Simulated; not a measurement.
Run report: Si$_{2}$H$_{4}$Cl$_{2}$O, molecular dynamics (part 1 of 3)

- system: Si$_{2}$H$_{4}$Cl$_{2}$O
- method: RHF/6-31G*

It belongs to a series of runs on one base structure; here: dynamics from the start. Figures and captions count atoms from 1; the log counts them from 0 in places.

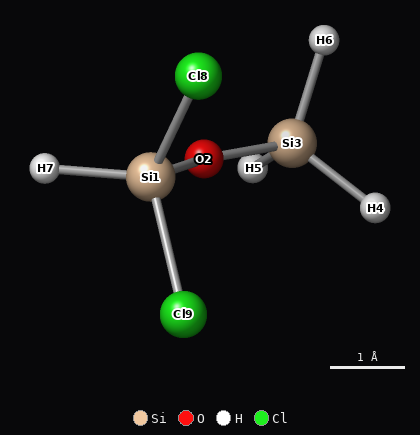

The starting structure (ball-and-stick view, seen at a tilt; atoms are numbered from 1 in the order of the input). Bond lengths as drawn: Cl–Si 2.05 Å, H–Si 1.45 to 1.47 Å and O–Si 1.60 to 1.65 Å.

Input
```yaml
crystal:
  periodic: [false, false, false]
  atoms:
    - { symbol: Si, position_ang: [-0.018885, -0.037112, -0.102755] }
    - { symbol: O, position_ang: [-0.454094, -0.239434, 1.421126] }
    - { symbol: Si, position_ang: [-1.410718, -0.412811, 2.754444] }
    - { symbol: H, position_ang: [-2.591454, -1.217675, 2.408899] }
    - { symbol: H, position_ang: [-0.624376, -1.08878, 3.795109] }
    - { symbol: H, position_ang: [-1.8281, 0.917084, 3.220933] }
    - { symbol: H, position_ang: [1.421723, 0.109493, -0.229292] }
    - { symbol: Cl, position_ang: [-0.915431, 1.640634, -0.865065] }
    - { symbol: Cl, position_ang: [-0.611265, -1.652099, -1.215201] }
basis:
  gaussian: { orbitals: "6-31G*" }
hamiltonian:
  xc: hf
md:
  timestep: 0.5
  n_steps: 250
  ensemble: nvt_langevin
  temperature: 1000.0
  initial_velocities: maxwell_boltzmann
  seed: 986797
  friction: 0.005
```

Run as:
```bash
dft run input.yaml --threads 2 --pin off --max-ram 3072MiB --backend cpu --events-out ev --progress --plain --runs-dir out
```

What the program printed
```
Engine: dft, aarch64-unknown-linux-gnu
Functional definition: HF
  exchange = exact_x
  correlation = 0
1000 factors; integrals over basis functions are off by at most 6.0e-4 eV
mean field evaluation 1: about -42832.8116 eV, gradient 3.5e1 eV
mean field evaluation 2: about -42832.8990 eV, gradient 3.5e1 eV
mean field evaluation 4: about -42835.7022 eV, gradient 3.1e0 eV
mean field evaluation 8: about -42835.7391 eV, gradient 1.4e-4 eV
mean field -42835.73905481 eV, -1574.1843751575 hartree, gradient 1.8e-5 eV, S^2 0.000000; 0 other end points of the search recorded, 0 dependent functions left out
the calculation of the forces begins
reference -42835.73905481 eV, -1574.1843751575 hartree; 37, 37 occupied and 62, 62 virtual orbitals, 1000 factors
md step     0: t =     0.00 fs  T =   888.9 K  F+E_penalty+E_count = -42835.73905481 eV  E_kin = 1.034080 eV  (32 SCF iters)
these checks for a lower state are left out or cut short: starts, cluster_reference, orbital_swaps, neighbouring_geometries, increment
1000 factors; integrals over basis functions are off by at most 6.0e-4 eV
mean field evaluation 16: about -42835.7359 eV, gradient 1.3e-5 eV
mean field -42835.73587832 eV, -1574.1842584235 hartree, gradient 1.4e-5 eV, S^2 0.000000; 0 other end points of the search recorded, 0 dependent functions left out
the calculation of the forces begins
reference -42835.73587832 eV, -1574.1842584235 hartree; 37, 37 occupied and 62, 62 virtual orbitals, 1000 factors
md step     1: t =     0.50 fs  T =   856.8 K  F+E_penalty+E_count = -42835.73587832 eV  E_kin = 0.996756 eV  (26 SCF iters)
[... from here on the SCF iterations and repeated set-up lines of each step are left out, up to the last step ...]
md step     2: t =     1.00 fs  T =   844.5 K  F+E_penalty+E_count = -42835.72612723 eV  E_kin = 0.982391 eV  (25 SCF iters)
md step     3: t =     1.50 fs  T =   781.7 K  F+E_penalty+E_count = -42835.71090535 eV  E_kin = 0.909351 eV  (26 SCF iters)
md step     4: t =     2.00 fs  T =   770.1 K  F+E_penalty+E_count = -42835.69266362 eV  E_kin = 0.895851 eV  (25 SCF iters)
md step     5: t =     2.50 fs  T =   762.0 K  F+E_penalty+E_count = -42835.67294162 eV  E_kin = 0.886510 eV  (26 SCF iters)
md step     6: t =     3.00 fs  T =   741.4 K  F+E_penalty+E_count = -42835.65352798 eV  E_kin = 0.862471 eV  (26 SCF iters)
md step     7: t =     3.50 fs  T =   773.2 K  F+E_penalty+E_count = -42835.63642752 eV  E_kin = 0.899455 eV  (26 SCF iters)
md step     8: t =     4.00 fs  T =   790.3 K  F+E_penalty+E_count = -42835.62184344 eV  E_kin = 0.919430 eV  (26 SCF iters)
md step     9: t =     4.50 fs  T =   797.8 K  F+E_penalty+E_count = -42835.60944292 eV  E_kin = 0.928149 eV  (26 SCF iters)
md step    10: t =     5.00 fs  T =   792.1 K  F+E_penalty+E_count = -42835.59886389 eV  E_kin = 0.921489 eV  (26 SCF iters)
md step    11: t =     5.50 fs  T =   784.9 K  F+E_penalty+E_count = -42835.58727020 eV  E_kin = 0.913110 eV  (26 SCF iters)
md step    12: t =     6.00 fs  T =   764.0 K  F+E_penalty+E_count = -42835.57456295 eV  E_kin = 0.888835 eV  (26 SCF iters)
md step    13: t =     6.50 fs  T =   756.0 K  F+E_penalty+E_count = -42835.56034269 eV  E_kin = 0.879466 eV  (26 SCF iters)
md step    14: t =     7.00 fs  T =   712.7 K  F+E_penalty+E_count = -42835.54385783 eV  E_kin = 0.829069 eV  (25 SCF iters)
md step    15: t =     7.50 fs  T =   732.2 K  F+E_penalty+E_count = -42835.52723331 eV  E_kin = 0.851800 eV  (26 SCF iters)
md step    16: t =     8.00 fs  T =   698.7 K  F+E_penalty+E_count = -42835.51262581 eV  E_kin = 0.812846 eV  (26 SCF iters)
md step    17: t =     8.50 fs  T =   695.9 K  F+E_penalty+E_count = -42835.50018955 eV  E_kin = 0.809588 eV  (26 SCF iters)
md step    18: t =     9.00 fs  T =   689.9 K  F+E_penalty+E_count = -42835.48982492 eV  E_kin = 0.802616 eV  (25 SCF iters)
md step    19: t =     9.50 fs  T =   679.9 K  F+E_penalty+E_count = -42835.48198330 eV  E_kin = 0.790938 eV  (25 SCF iters)
md step    20: t =    10.00 fs  T =   692.5 K  F+E_penalty+E_count = -42835.47828317 eV  E_kin = 0.805647 eV  (26 SCF iters)
md step    21: t =    10.50 fs  T =   661.9 K  F+E_penalty+E_count = -42835.47786786 eV  E_kin = 0.770018 eV  (26 SCF iters)
md step    22: t =    11.00 fs  T =   627.7 K  F+E_penalty+E_count = -42835.47898062 eV  E_kin = 0.730234 eV  (26 SCF iters)
md step    23: t =    11.50 fs  T =   645.8 K  F+E_penalty+E_count = -42835.48108729 eV  E_kin = 0.751327 eV  (26 SCF iters)
md step    24: t =    12.00 fs  T =   620.9 K  F+E_penalty+E_count = -42835.48387687 eV  E_kin = 0.722274 eV  (33 SCF iters)
md step    25: t =    12.50 fs  T =   602.4 K  F+E_penalty+E_count = -42835.48612180 eV  E_kin = 0.700753 eV  (26 SCF iters)
md step    26: t =    13.00 fs  T =   605.7 K  F+E_penalty+E_count = -42835.48598473 eV  E_kin = 0.704637 eV  (25 SCF iters)
md step    27: t =    13.50 fs  T =   632.4 K  F+E_penalty+E_count = -42835.48437443 eV  E_kin = 0.735721 eV  (26 SCF iters)
md step    28: t =    14.00 fs  T =   625.0 K  F+E_penalty+E_count = -42835.48059422 eV  E_kin = 0.727065 eV  (25 SCF iters)
md step    29: t =    14.50 fs  T =   649.7 K  F+E_penalty+E_count = -42835.47290845 eV  E_kin = 0.755829 eV  (26 SCF iters)
md step    30: t =    15.00 fs  T =   648.3 K  F+E_penalty+E_count = -42835.46267082 eV  E_kin = 0.754144 eV  (25 SCF iters)
md step    31: t =    15.50 fs  T =   668.3 K  F+E_penalty+E_count = -42835.45252341 eV  E_kin = 0.777495 eV  (26 SCF iters)
md step    32: t =    16.00 fs  T =   593.0 K  F+E_penalty+E_count = -42835.44480737 eV  E_kin = 0.689838 eV  (26 SCF iters)
md step    33: t =    16.50 fs  T =   603.3 K  F+E_penalty+E_count = -42835.44100999 eV  E_kin = 0.701835 eV  (26 SCF iters)
md step    34: t =    17.00 fs  T =   569.7 K  F+E_penalty+E_count = -42835.43977000 eV  E_kin = 0.662705 eV  (26 SCF iters)
md step    35: t =    17.50 fs  T =   548.2 K  F+E_penalty+E_count = -42835.44102761 eV  E_kin = 0.637721 eV  (26 SCF iters)
md step    36: t =    18.00 fs  T =   535.1 K  F+E_penalty+E_count = -42835.44386448 eV  E_kin = 0.622519 eV  (26 SCF iters)
md step    37: t =    18.50 fs  T =   530.9 K  F+E_penalty+E_count = -42835.44714769 eV  E_kin = 0.617564 eV  (26 SCF iters)
md step    38: t =    19.00 fs  T =   559.9 K  F+E_penalty+E_count = -42835.45152192 eV  E_kin = 0.651379 eV  (25 SCF iters)
md step    39: t =    19.50 fs  T =   536.2 K  F+E_penalty+E_count = -42835.45419686 eV  E_kin = 0.623741 eV  (26 SCF iters)
md step    40: t =    20.00 fs  T =   527.7 K  F+E_penalty+E_count = -42835.45436632 eV  E_kin = 0.613853 eV  (26 SCF iters)
md step    41: t =    20.50 fs  T =   517.9 K  F+E_penalty+E_count = -42835.45239066 eV  E_kin = 0.602442 eV  (25 SCF iters)
md step    42: t =    21.00 fs  T =   503.8 K  F+E_penalty+E_count = -42835.44768851 eV  E_kin = 0.586071 eV  (26 SCF iters)
md step    43: t =    21.50 fs  T =   496.8 K  F+E_penalty+E_count = -42835.44121759 eV  E_kin = 0.577975 eV  (26 SCF iters)
md step    44: t =    22.00 fs  T =   495.4 K  F+E_penalty+E_count = -42835.43520048 eV  E_kin = 0.576335 eV  (25 SCF iters)
md step    45: t =    22.50 fs  T =   464.8 K  F+E_penalty+E_count = -42835.43168153 eV  E_kin = 0.540708 eV  (26 SCF iters)
md step    46: t =    23.00 fs  T =   501.0 K  F+E_penalty+E_count = -42835.43071793 eV  E_kin = 0.582783 eV  (26 SCF iters)
md step    47: t =    23.50 fs  T =   526.2 K  F+E_penalty+E_count = -42835.43237873 eV  E_kin = 0.612095 eV  (26 SCF iters)
md step    48: t =    24.00 fs  T =   526.9 K  F+E_penalty+E_count = -42835.43555933 eV  E_kin = 0.612913 eV  (26 SCF iters)
md step    49: t =    24.50 fs  T =   528.9 K  F+E_penalty+E_count = -42835.43920721 eV  E_kin = 0.615244 eV  (26 SCF iters)
md step    50: t =    25.00 fs  T =   570.4 K  F+E_penalty+E_count = -42835.44336440 eV  E_kin = 0.663566 eV  (33 SCF iters)
md step    51: t =    25.50 fs  T =   563.0 K  F+E_penalty+E_count = -42835.44573617 eV  E_kin = 0.655014 eV  (26 SCF iters)
md step    52: t =    26.00 fs  T =   526.1 K  F+E_penalty+E_count = -42835.44431939 eV  E_kin = 0.612033 eV  (26 SCF iters)
md step    53: t =    26.50 fs  T =   511.0 K  F+E_penalty+E_count = -42835.43914774 eV  E_kin = 0.594452 eV  (26 SCF iters)
md step    54: t =    27.00 fs  T =   522.9 K  F+E_penalty+E_count = -42835.43077182 eV  E_kin = 0.608305 eV  (26 SCF iters)
md step    55: t =    27.50 fs  T =   497.6 K  F+E_penalty+E_count = -42835.42085928 eV  E_kin = 0.578877 eV  (26 SCF iters)
md step    56: t =    28.00 fs  T =   504.0 K  F+E_penalty+E_count = -42835.41075531 eV  E_kin = 0.586308 eV  (26 SCF iters)
md step    57: t =    28.50 fs  T =   548.8 K  F+E_penalty+E_count = -42835.40226454 eV  E_kin = 0.638479 eV  (26 SCF iters)
md step    58: t =    29.00 fs  T =   540.9 K  F+E_penalty+E_count = -42835.39687982 eV  E_kin = 0.629198 eV  (26 SCF iters)
md step    59: t =    29.50 fs  T =   554.4 K  F+E_penalty+E_count = -42835.39292760 eV  E_kin = 0.644980 eV  (26 SCF iters)
md step    60: t =    30.00 fs  T =   559.6 K  F+E_penalty+E_count = -42835.38958839 eV  E_kin = 0.650990 eV  (26 SCF iters)
md step    61: t =    30.50 fs  T =   600.5 K  F+E_penalty+E_count = -42835.38736723 eV  E_kin = 0.698638 eV  (26 SCF iters)
md step    62: t =    31.00 fs  T =   606.8 K  F+E_penalty+E_count = -42835.38527161 eV  E_kin = 0.705939 eV  (26 SCF iters)
md step    63: t =    31.50 fs  T =   583.4 K  F+E_penalty+E_count = -42835.38240033 eV  E_kin = 0.678719 eV  (26 SCF iters)
md step    64: t =    32.00 fs  T =   573.4 K  F+E_penalty+E_count = -42835.37840462 eV  E_kin = 0.667043 eV  (26 SCF iters)
md step    65: t =    32.50 fs  T =   577.4 K  F+E_penalty+E_count = -42835.37354554 eV  E_kin = 0.671740 eV  (26 SCF iters)
md step    66: t =    33.00 fs  T =   572.2 K  F+E_penalty+E_count = -42835.36714239 eV  E_kin = 0.665686 eV  (25 SCF iters)
md step    67: t =    33.50 fs  T =   610.3 K  F+E_penalty+E_count = -42835.35870137 eV  E_kin = 0.709971 eV  (26 SCF iters)
md step    68: t =    34.00 fs  T =   571.5 K  F+E_penalty+E_count = -42835.34918885 eV  E_kin = 0.664820 eV  (26 SCF iters)
md step    69: t =    34.50 fs  T =   592.8 K  F+E_penalty+E_count = -42835.33871920 eV  E_kin = 0.689631 eV  (26 SCF iters)
md step    70: t =    35.00 fs  T =   581.8 K  F+E_penalty+E_count = -42835.32866524 eV  E_kin = 0.676829 eV  (26 SCF iters)
md step    71: t =    35.50 fs  T =   598.1 K  F+E_penalty+E_count = -42835.32164658 eV  E_kin = 0.695760 eV  (26 SCF iters)
md step    72: t =    36.00 fs  T =   587.8 K  F+E_penalty+E_count = -42835.31697327 eV  E_kin = 0.683798 eV  (26 SCF iters)
md step    73: t =    36.50 fs  T =   575.6 K  F+E_penalty+E_count = -42835.31311752 eV  E_kin = 0.669583 eV  (26 SCF iters)
md step    74: t =    37.00 fs  T =   585.1 K  F+E_penalty+E_count = -42835.31069127 eV  E_kin = 0.680630 eV  (26 SCF iters)
md step    75: t =    37.50 fs  T =   598.3 K  F+E_penalty+E_count = -42835.31014747 eV  E_kin = 0.696001 eV  (26 SCF iters)
md step    76: t =    38.00 fs  T =   600.6 K  F+E_penalty+E_count = -42835.31000224 eV  E_kin = 0.698738 eV  (32 SCF iters)
md step    77: t =    38.50 fs  T =   582.6 K  F+E_penalty+E_count = -42835.30979504 eV  E_kin = 0.677806 eV  (26 SCF iters)
md step    78: t =    39.00 fs  T =   569.1 K  F+E_penalty+E_count = -42835.30981898 eV  E_kin = 0.662065 eV  (26 SCF iters)
md step    79: t =    39.50 fs  T =   539.7 K  F+E_penalty+E_count = -42835.30761457 eV  E_kin = 0.627824 eV  (26 SCF iters)
md step    80: t =    40.00 fs  T =   531.7 K  F+E_penalty+E_count = -42835.30365146 eV  E_kin = 0.618544 eV  (26 SCF iters)
md step    81: t =    40.50 fs  T =   536.7 K  F+E_penalty+E_count = -42835.29853783 eV  E_kin = 0.624387 eV  (26 SCF iters)
md step    82: t =    41.00 fs  T =   540.5 K  F+E_penalty+E_count = -42835.29163974 eV  E_kin = 0.628729 eV  (26 SCF iters)
md step    83: t =    41.50 fs  T =   517.4 K  F+E_penalty+E_count = -42835.28425829 eV  E_kin = 0.601905 eV  (26 SCF iters)
md step    84: t =    42.00 fs  T =   522.7 K  F+E_penalty+E_count = -42835.27770475 eV  E_kin = 0.608075 eV  (26 SCF iters)
md step    85: t =    42.50 fs  T =   553.7 K  F+E_penalty+E_count = -42835.27430527 eV  E_kin = 0.644189 eV  (26 SCF iters)
md step    86: t =    43.00 fs  T =   561.4 K  F+E_penalty+E_count = -42835.27397372 eV  E_kin = 0.653154 eV  (25 SCF iters)
md step    87: t =    43.50 fs  T =   555.0 K  F+E_penalty+E_count = -42835.27374098 eV  E_kin = 0.645605 eV  (26 SCF iters)
md step    88: t =    44.00 fs  T =   491.8 K  F+E_penalty+E_count = -42835.27207552 eV  E_kin = 0.572159 eV  (26 SCF iters)
md step    89: t =    44.50 fs  T =   472.2 K  F+E_penalty+E_count = -42835.26948771 eV  E_kin = 0.549289 eV  (26 SCF iters)
md step    90: t =    45.00 fs  T =   464.4 K  F+E_penalty+E_count = -42835.26546366 eV  E_kin = 0.540273 eV  (26 SCF iters)
md step    91: t =    45.50 fs  T =   474.9 K  F+E_penalty+E_count = -42835.25842816 eV  E_kin = 0.552449 eV  (26 SCF iters)
md step    92: t =    46.00 fs  T =   506.7 K  F+E_penalty+E_count = -42835.24840644 eV  E_kin = 0.589436 eV  (26 SCF iters)
md step    93: t =    46.50 fs  T =   510.5 K  F+E_penalty+E_count = -42835.23534555 eV  E_kin = 0.593914 eV  (26 SCF iters)
md step    94: t =    47.00 fs  T =   490.8 K  F+E_penalty+E_count = -42835.22008960 eV  E_kin = 0.571002 eV  (27 SCF iters)
md step    95: t =    47.50 fs  T =   504.1 K  F+E_penalty+E_count = -42835.20482651 eV  E_kin = 0.586433 eV  (26 SCF iters)
md step    96: t =    48.00 fs  T =   440.0 K  F+E_penalty+E_count = -42835.19105010 eV  E_kin = 0.511873 eV  (26 SCF iters)
md step    97: t =    48.50 fs  T =   401.9 K  F+E_penalty+E_count = -42835.18110233 eV  E_kin = 0.467533 eV  (26 SCF iters)
md step    98: t =    49.00 fs  T =   366.2 K  F+E_penalty+E_count = -42835.17571037 eV  E_kin = 0.425982 eV  (26 SCF iters)
md step    99: t =    49.50 fs  T =   364.9 K  F+E_penalty+E_count = -42835.17458239 eV  E_kin = 0.424488 eV  (25 SCF iters)
md step   100: t =    50.00 fs  T =   349.2 K  F+E_penalty+E_count = -42835.17788114 eV  E_kin = 0.406202 eV  (26 SCF iters)
md step   101: t =    50.50 fs  T =   421.9 K  F+E_penalty+E_count = -42835.18329278 eV  E_kin = 0.490829 eV  (33 SCF iters)
md step   102: t =    51.00 fs  T =   415.6 K  F+E_penalty+E_count = -42835.18920486 eV  E_kin = 0.483542 eV  (26 SCF iters)
md step   103: t =    51.50 fs  T =   392.0 K  F+E_penalty+E_count = -42835.19258435 eV  E_kin = 0.455994 eV  (26 SCF iters)
md step   104: t =    52.00 fs  T =   390.9 K  F+E_penalty+E_count = -42835.19130255 eV  E_kin = 0.454736 eV  (26 SCF iters)
md step   105: t =    52.50 fs  T =   370.8 K  F+E_penalty+E_count = -42835.18463754 eV  E_kin = 0.431386 eV  (26 SCF iters)
md step   106: t =    53.00 fs  T =   382.2 K  F+E_penalty+E_count = -42835.17354940 eV  E_kin = 0.444590 eV  (26 SCF iters)
md step   107: t =    53.50 fs  T =   366.9 K  F+E_penalty+E_count = -42835.16057594 eV  E_kin = 0.426848 eV  (26 SCF iters)
md step   108: t =    54.00 fs  T =   334.5 K  F+E_penalty+E_count = -42835.14816337 eV  E_kin = 0.389117 eV  (26 SCF iters)
md step   109: t =    54.50 fs  T =   347.1 K  F+E_penalty+E_count = -42835.13836792 eV  E_kin = 0.403760 eV  (26 SCF iters)
md step   110: t =    55.00 fs  T =   360.1 K  F+E_penalty+E_count = -42835.13429005 eV  E_kin = 0.418867 eV  (26 SCF iters)
md step   111: t =    55.50 fs  T =   365.2 K  F+E_penalty+E_count = -42835.13846027 eV  E_kin = 0.424844 eV  (26 SCF iters)
md step   112: t =    56.00 fs  T =   391.6 K  F+E_penalty+E_count = -42835.15143465 eV  E_kin = 0.455522 eV  (26 SCF iters)
md step   113: t =    56.50 fs  T =   432.2 K  F+E_penalty+E_count = -42835.17050551 eV  E_kin = 0.502822 eV  (26 SCF iters)
md step   114: t =    57.00 fs  T =   487.7 K  F+E_penalty+E_count = -42835.19198612 eV  E_kin = 0.567374 eV  (26 SCF iters)
md step   115: t =    57.50 fs  T =   530.5 K  F+E_penalty+E_count = -42835.21366422 eV  E_kin = 0.617177 eV  (26 SCF iters)
md step   116: t =    58.00 fs  T =   511.2 K  F+E_penalty+E_count = -42835.23108364 eV  E_kin = 0.594662 eV  (26 SCF iters)
md step   117: t =    58.50 fs  T =   535.5 K  F+E_penalty+E_count = -42835.24225163 eV  E_kin = 0.622955 eV  (26 SCF iters)
md step   118: t =    59.00 fs  T =   598.2 K  F+E_penalty+E_count = -42835.24799345 eV  E_kin = 0.695909 eV  (26 SCF iters)
md step   119: t =    59.50 fs  T =   548.8 K  F+E_penalty+E_count = -42835.24886060 eV  E_kin = 0.638439 eV  (26 SCF iters)
md step   120: t =    60.00 fs  T =   540.4 K  F+E_penalty+E_count = -42835.24633574 eV  E_kin = 0.628635 eV  (26 SCF iters)
md step   121: t =    60.50 fs  T =   533.3 K  F+E_penalty+E_count = -42835.24115763 eV  E_kin = 0.620420 eV  (26 SCF iters)
md step   122: t =    61.00 fs  T =   503.6 K  F+E_penalty+E_count = -42835.23698696 eV  E_kin = 0.585889 eV  (27 SCF iters)
md step   123: t =    61.50 fs  T =   516.1 K  F+E_penalty+E_count = -42835.23693579 eV  E_kin = 0.600432 eV  (26 SCF iters)
md step   124: t =    62.00 fs  T =   546.8 K  F+E_penalty+E_count = -42835.24019395 eV  E_kin = 0.636169 eV  (26 SCF iters)
md step   125: t =    62.50 fs  T =   581.5 K  F+E_penalty+E_count = -42835.24822312 eV  E_kin = 0.676476 eV  (26 SCF iters)
md step   126: t =    63.00 fs  T =   548.8 K  F+E_penalty+E_count = -42835.26445516 eV  E_kin = 0.638403 eV  (26 SCF iters)
md step   127: t =    63.50 fs  T =   569.6 K  F+E_penalty+E_count = -42835.28675418 eV  E_kin = 0.662680 eV  (33 SCF iters)
md step   128: t =    64.00 fs  T =   610.0 K  F+E_penalty+E_count = -42835.31026027 eV  E_kin = 0.709695 eV  (26 SCF iters)
md step   129: t =    64.50 fs  T =   646.2 K  F+E_penalty+E_count = -42835.32945739 eV  E_kin = 0.751786 eV  (25 SCF iters)
md step   130: t =    65.00 fs  T =   643.4 K  F+E_penalty+E_count = -42835.34071738 eV  E_kin = 0.748494 eV  (26 SCF iters)
md step   131: t =    65.50 fs  T =   638.2 K  F+E_penalty+E_count = -42835.34284547 eV  E_kin = 0.742468 eV  (26 SCF iters)
md step   132: t =    66.00 fs  T =   684.5 K  F+E_penalty+E_count = -42835.33518591 eV  E_kin = 0.796281 eV  (26 SCF iters)
md step   133: t =    66.50 fs  T =   698.7 K  F+E_penalty+E_count = -42835.31890613 eV  E_kin = 0.812784 eV  (26 SCF iters)
```

The run behind this (9 atoms in its input) took 6.4 min on 2 threads of Arm Neoverse V1, with a peak memory of 0.19 GiB. The host was shared, and the program was a development build.
